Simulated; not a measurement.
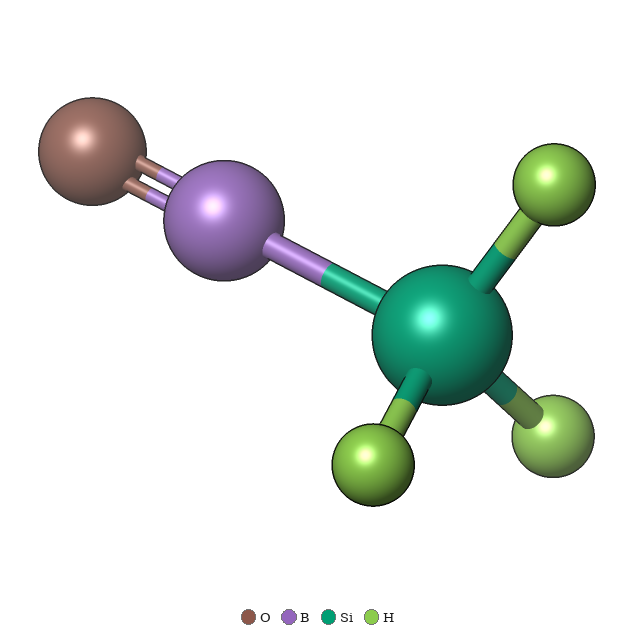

The computed structure is the end point of a PBE0-D4/def2-TZVP optimisation. No frequency run is at hand to confirm it as a minimum. Method: RKS PBE0-D4/def2-TZVPP.

Predict the main results.

The species is BH3OSi (`O=B[SiH3]`).
- HOMO energy (Kohn–Sham orbital): −10.07 eV
- LUMO energy (Kohn–Sham orbital): −0.91 eV
- HOMO–LUMO gap: 9.17 eV

Timing: the PBE0-D4/def2-TZVPP run behind this (6 atoms in its input) took 1.1 s (wall time) on 2 threads of Arm Neoverse V2. The host was shared with other jobs. The program was a development build.
